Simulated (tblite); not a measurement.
## C₃H₅F₃OSi: geometry relaxation

- system: C₃H₅F₃OSi
- method: GFN2-xTB geometry optimisation, gas phase (tblite 0.8.0)

It belongs to a series of runs on one base structure; here: H on C replaced by CF3.

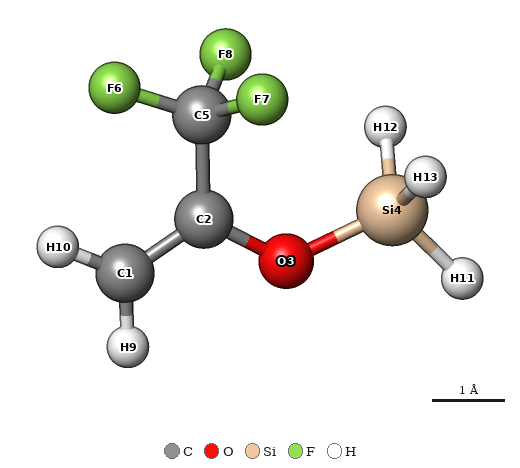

**Figure 1.** The input geometry (ball-and-stick view, seen at a tilt; atoms are numbered from 1 in the order of the input).

## The input
```
{"job": {"kind": "relax", "xc": "GFN2-xTB", "basis": "xTB"}, "charge": 0, "multiplicity": 1}
C      1.292900     1.673100     0.081900
C      0.498100     0.587000     0.056100
O     -0.635000     0.650600    -0.735700
Si    -1.770000    -0.544900    -0.943000
C      0.842900    -0.664700     0.881800
F      1.991200    -0.522700     1.581000
F     -0.123500    -0.963900     1.771900
F      1.019500    -1.748800     0.088400
H      1.029700     2.551100    -0.499100
H      2.190000     1.719400     0.678400
H     -2.833700    -0.093500    -1.864200
H     -1.121600    -1.759700    -1.499900
H     -2.384800    -0.882500     0.384600
```

The first line tells a small driver script what to run in tblite; the rest is the geometry in Å.

Machine: 1 CPU thread, shared host.

Run as:
```bash
OMP_NUM_THREADS=1 python <driver script> task.json out
```

## Log
```
step      E/eV     max force
  0    -789.03602    1.655
  1    -789.11975    1.046
  2    -789.17877    1.010
  3    -789.20408    0.498
  4    -789.22114    0.414
  5    -789.24152    0.439
  6    -789.25897    0.420
  7    -789.27200    0.274
  8    -789.28021    0.242
  9    -789.28777    0.231
 10    -789.29389    0.223
 11    -789.29841    0.202
 12    -789.30132    0.142
 13    -789.30352    0.152
 14    -789.30554    0.147
 15    -789.30742    0.135
 16    -789.30894    0.110
 17    -789.31003    0.083
 18    -789.31077    0.089
 19    -789.31126    0.064
 20    -789.31160    0.040
 21    -789.31186    0.040
 22    -789.31208    0.045
 23    -789.31231    0.053
 24    -789.31262    0.060
 25    -789.31302    0.063
 26    -789.31342    0.065
 27    -789.31371    0.051
 28    -789.31391    0.034
 29    -789.31406    0.037
 30    -789.31416    0.026
 31    -789.31421    0.018
 32    -789.31425    0.017
 33    -789.31431    0.025
 34    -789.31438    0.031
 35    -789.31445    0.023
 36    -789.31448    0.010
```

## Trajectory as extended XYZ (Å, eV, eV/Å), 8 of the 37 frames kept, from step=0 to step=36
```
13
Properties=species:S:1:pos:R:3:forces:R:3 step=0 energy=-789.03602
C     1.2929    1.6731    0.0819   -0.4140  -0.6460   0.0890
C     0.4981    0.5870    0.0561   -0.1300   1.2640  -0.6290
O    -0.6350    0.6506   -0.7357    0.8130  -1.0280   1.0110
Si   -1.7700   -0.5449   -0.9430   -0.4230  -0.6570   0.2690
C     0.8429   -0.6647    0.8818   -0.1290   0.2790  -0.4690
F     1.9912   -0.5227    1.5810   -0.6190   0.0350  -0.3590
F    -0.1235   -0.9639    1.7719    0.3590  -0.0170  -0.2570
F     1.0195   -1.7488    0.0884   -0.1250   0.3370   0.3990
H     1.0297    2.5511   -0.4991    0.0490  -0.3520   0.1690
H     2.1900    1.7194    0.6784   -0.1410  -0.0780  -0.0890
H    -2.8337   -0.0935   -1.8642    0.5880   0.2530   0.2740
H    -1.1216   -1.7597   -1.4999   -0.1160   0.3950   0.1330
H    -2.3848   -0.8825    0.3846    0.2870   0.2170  -0.5420
13
Properties=species:S:1:pos:R:3:forces:R:3 step=5 energy=-789.24152
C     1.2846    1.6699    0.0849   -0.0690  -0.0720  -0.0200
C     0.4936    0.6012    0.0488   -0.1900   0.2030  -0.2270
O    -0.6304    0.5457   -0.6839    0.3320   0.2700   0.0960
Si   -1.7818   -0.5959   -0.9218   -0.0960  -0.2190   0.0950
C     0.8316   -0.6302    0.8518    0.0890  -0.2350   0.1070
F     1.9604   -0.4934    1.5521    0.1260   0.0780   0.0310
F    -0.1166   -0.9525    1.7447   -0.1340   0.0640   0.0300
F     1.0007   -1.7258    0.0900   -0.0120   0.0620  -0.0970
H     1.0322    2.5394   -0.4942   -0.0010  -0.0020   0.0080
H     2.1824    1.7014    0.6780   -0.1230  -0.0550  -0.0610
H    -2.7595   -0.0407   -1.8385    0.1740   0.3100  -0.0280
H    -1.1235   -1.7466   -1.4991    0.0640  -0.2920  -0.1230
H    -2.3780   -0.8719    0.3694   -0.1580  -0.1100   0.1880
13
Properties=species:S:1:pos:R:3:forces:R:3 step=10 energy=-789.29389
C     1.2705    1.6707    0.0751    0.0050   0.0470  -0.0250
C     0.4816    0.6075    0.0382   -0.0230  -0.1550   0.0630
O    -0.6352    0.5290   -0.6795   -0.1510  -0.0720  -0.0640
Si   -1.7800   -0.6460   -0.8954    0.0860   0.0940  -0.0560
C     0.8344   -0.6228    0.8497   -0.0440   0.0470  -0.0060
F     1.9660   -0.4763    1.5461   -0.0470  -0.0610   0.0040
F    -0.1289   -0.9346    1.7361    0.0820  -0.0040   0.0060
F     0.9950   -1.7077    0.0739    0.0410  -0.0260   0.0330
H     1.0310    2.5434   -0.4953   -0.0420   0.1240  -0.0830
H     2.1595    1.6801    0.6702    0.0950   0.0300   0.0520
H    -2.6607    0.0617   -1.8194    0.1310   0.0080   0.0830
H    -1.1239   -1.8031   -1.5179   -0.1650   0.0670   0.1350
H    -2.4135   -0.9015    0.4007    0.0310  -0.0990  -0.1410
13
Properties=species:S:1:pos:R:3:forces:R:3 step=15 energy=-789.30742
C     1.2646    1.6768    0.0670    0.0090  -0.0120   0.0180
C     0.4792    0.6063    0.0377    0.0660   0.0440   0.0170
O    -0.6390    0.5258   -0.6798    0.0720   0.0100   0.0460
Si   -1.7732   -0.6448   -0.8938   -0.0300   0.0340   0.0010
C     0.8333   -0.6233    0.8498    0.0270   0.0310  -0.0060
F     1.9640   -0.4805    1.5475    0.0120   0.0060  -0.0010
F    -0.1238   -0.9337    1.7410    0.0100  -0.0250  -0.0280
F     1.0008   -1.7096    0.0751   -0.0250   0.0150   0.0390
H     1.0233    2.5557   -0.5051   -0.0060  -0.0880   0.0350
H     2.1567    1.6843    0.6661   -0.0290   0.0560  -0.0470
H    -2.6104    0.1037   -1.8060   -0.0770   0.0690  -0.0870
H    -1.1602   -1.8198   -1.4953   -0.0010  -0.0870  -0.0100
H    -2.4197   -0.9404    0.3781   -0.0290  -0.0550   0.0240
13
Properties=species:S:1:pos:R:3:forces:R:3 step=21 energy=-789.31186
C     1.2678    1.6785    0.0692   -0.0080  -0.0010  -0.0070
C     0.4871    0.6055    0.0430    0.0040   0.0100   0.0000
O    -0.6328    0.5213   -0.6729    0.0200  -0.0050   0.0150
Si   -1.7794   -0.6373   -0.9005   -0.0170  -0.0080   0.0030
C     0.8396   -0.6221    0.8534    0.0110  -0.0340   0.0150
F     1.9702   -0.4808    1.5510    0.0150   0.0040   0.0100
F    -0.1197   -0.9365    1.7399   -0.0080   0.0120   0.0370
F     1.0010   -1.7096    0.0808    0.0280  -0.0110  -0.0180
H     1.0143    2.5482   -0.5079   -0.0100  -0.0060  -0.0030
H     2.1631    1.7036    0.6611   -0.0160   0.0090  -0.0150
H    -2.6086    0.1273   -1.8168    0.0140  -0.0060   0.0110
H    -1.1804   -1.8336   -1.4854   -0.0120   0.0130  -0.0280
H    -2.4265   -0.9641    0.3675   -0.0200   0.0230  -0.0200
13
Properties=species:S:1:pos:R:3:forces:R:3 step=26 energy=-789.31342
C     1.2658    1.6780    0.0676   -0.0080   0.0090  -0.0060
C     0.4918    0.6003    0.0493    0.0030  -0.0270   0.0070
O    -0.6288    0.5095   -0.6641   -0.0150  -0.0070  -0.0030
Si   -1.7850   -0.6376   -0.9034    0.0360   0.0160  -0.0030
C     0.8485   -0.6267    0.8611    0.0100   0.0330   0.0020
F     1.9794   -0.4837    1.5580    0.0080   0.0080   0.0020
F    -0.1118   -0.9341    1.7509    0.0350  -0.0440  -0.0330
F     1.0140   -1.7110    0.0836   -0.0280  -0.0040   0.0530
H     1.0014    2.5414   -0.5130   -0.0190   0.0150  -0.0200
H     2.1634    1.7194    0.6536   -0.0020  -0.0240   0.0090
H    -2.6010    0.1405   -1.8186   -0.0060   0.0070  -0.0070
H    -1.1962   -1.8335   -1.4995   -0.0040   0.0100  -0.0080
H    -2.4459   -0.9620    0.3567   -0.0120   0.0080   0.0060
13
Properties=species:S:1:pos:R:3:forces:R:3 step=31 energy=-789.31421
C     1.2631    1.6790    0.0656   -0.0020  -0.0080   0.0010
C     0.4946    0.5970    0.0522   -0.0050   0.0000   0.0000
O    -0.6267    0.5041   -0.6595    0.0000   0.0030  -0.0030
Si   -1.7860   -0.6359   -0.9053   -0.0090   0.0030  -0.0040
C     0.8554   -0.6272    0.8661   -0.0060  -0.0080  -0.0020
F     1.9868   -0.4818    1.5620   -0.0050   0.0140  -0.0100
F    -0.1035   -0.9408    1.7543    0.0030   0.0010   0.0170
F     1.0176   -1.7146    0.0930    0.0160  -0.0070   0.0000
H     0.9917    2.5391   -0.5183    0.0020  -0.0090   0.0060
H     2.1617    1.7227    0.6505   -0.0060  -0.0020  -0.0030
H    -2.5985    0.1469   -1.8202   -0.0010   0.0100  -0.0060
H    -1.2038   -1.8306   -1.5090    0.0060  -0.0010   0.0030
H    -2.4567   -0.9574    0.3509    0.0060   0.0010   0.0010
13
Properties=species:S:1:pos:R:3:forces:R:3 step=36 energy=-789.31448
C     1.2610    1.6763    0.0655   -0.0030  -0.0050   0.0010
C     0.4928    0.5941    0.0531   -0.0020  -0.0090  -0.0030
O    -0.6279    0.5029   -0.6595   -0.0050  -0.0010  -0.0010
Si   -1.7893   -0.6339   -0.9084    0.0050   0.0020  -0.0010
C     0.8566   -0.6292    0.8679    0.0050   0.0060   0.0020
F     1.9892   -0.4748    1.5600    0.0050   0.0010   0.0050
F    -0.0977   -0.9444    1.7606    0.0040   0.0030  -0.0060
F     1.0240   -1.7185    0.0984   -0.0030   0.0080   0.0000
H     0.9879    2.5353   -0.5190    0.0010  -0.0020   0.0020
H     2.1601    1.7224    0.6492   -0.0020  -0.0040   0.0010
H    -2.5979    0.1539   -1.8233   -0.0010  -0.0010   0.0000
H    -1.2049   -1.8286   -1.5111   -0.0040   0.0040   0.0030
H    -2.4584   -0.9549    0.3489    0.0000  -0.0010  -0.0030
```

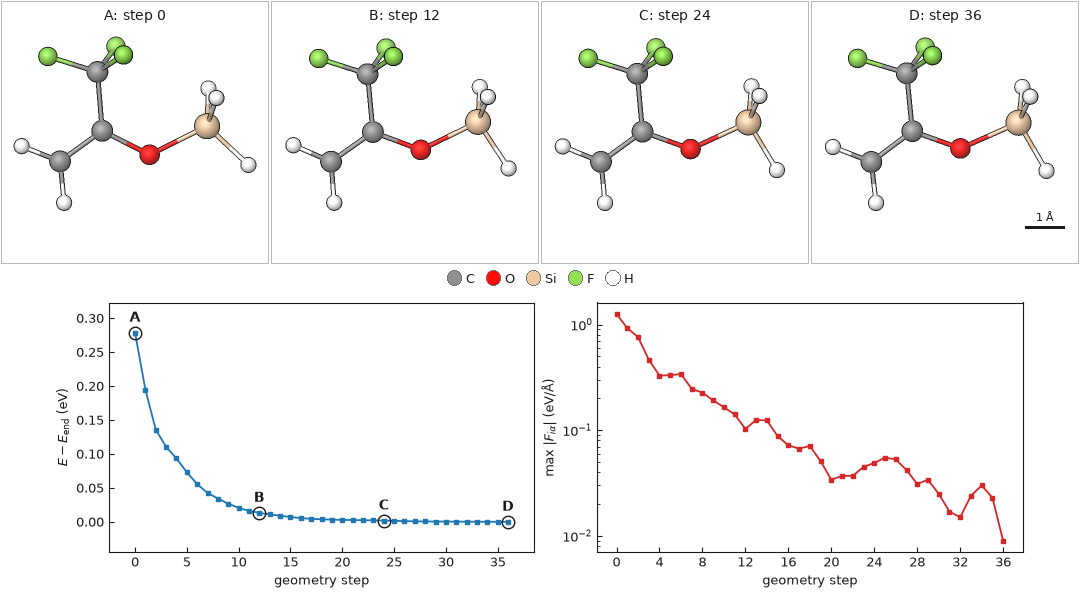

**Figure 2.** Frames of the relaxation (ball-and-stick view, seen at a tilt) above the curves, on which the letters mark them (steps are counted from 0).

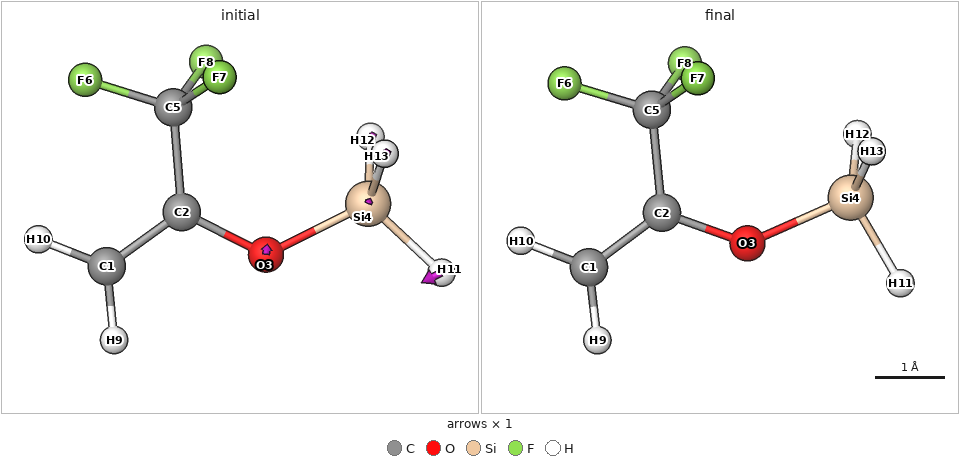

**Figure 3.** Before (left) and after (right) the relaxation, at one scale (ball-and-stick view, seen at a tilt). The pink arrows give the displacements, at true length. After 36 geometry steps the energy has fallen by 0.278 eV. Largest force component: 1.3 eV/Å at the start, 0.009 eV/Å at the end. The atom that moves furthest after the best rigid fit is H11 (0.34 Å). Largest moves by element: H 0.34 Å, O 0.17 Å, Si 0.10 Å, F 0.05 Å, C 0.04 Å. Among the contacts that change: C2–O3 1.384 → 1.331 Å, Si4–H13 1.501 → 1.460 Å, Si4–H12 1.485 → 1.460 Å, Si4–H11 1.478 → 1.453 Å. Among the angles that change: O3–Si4–H11 110.5° → 96.5°, C2–O3–Si4 126.7° → 136.3°, O3–C2–C5 121.9° → 115.8°. (Atoms are counted from 1 in the order of the input.)

## Key numbers

| quantity | value |
| --- | --- |
| outcome | converged |
| total energy | −789.3145 eV |
| peak memory | 0.18 GiB |

The GFN2-xTB geometry optimisation behind this (13 atoms in its input) took 0.21 s (wall time) on one thread of Arm Neoverse V1. The machine was shared, so the time is rough.
